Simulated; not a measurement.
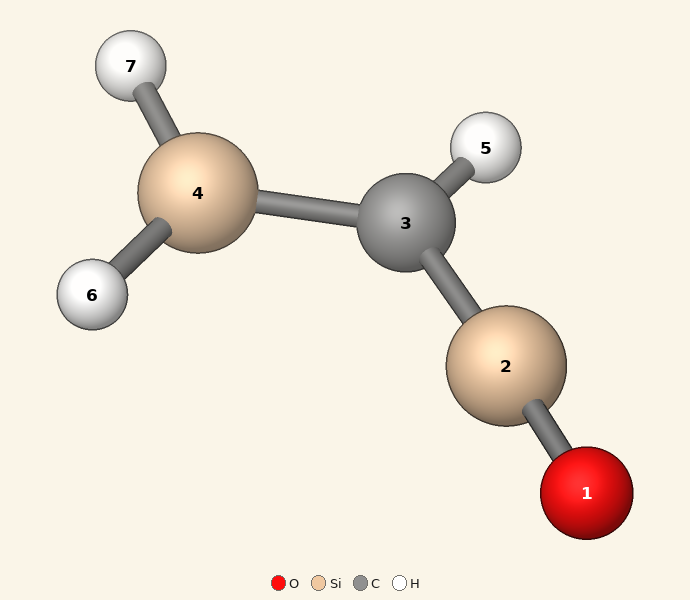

Atoms carry their numbers in the input. State: charge +1, singlet. Computed geometry: PBE-D4/def2-SVP optimisation. No frequency run is at hand to confirm it as a minimum.

**Describe the coordination of atom 3.**

C3 has 3 neighbours (Si2 at 1.75, Si4 at 1.76, H5 at 1.11 Å); the arrangement is trigonal planar.

**How are the neighbours of atom 2 arranged?**

Si2 has 2 neighbours (O1 at 1.53, C3 at 1.75 Å); the arrangement is linear.

**What is the geometry at Si4?**

Si4 has 3 neighbours (C3 at 1.76, H6 at 1.49, H7 at 1.49 Å); the arrangement is trigonal planar.

The calculation behind this (7 atoms in its input) needed 18 s of wall time on 2 threads of Arm Neoverse V1. The host was shared, so the time is rough. The program was a development build.
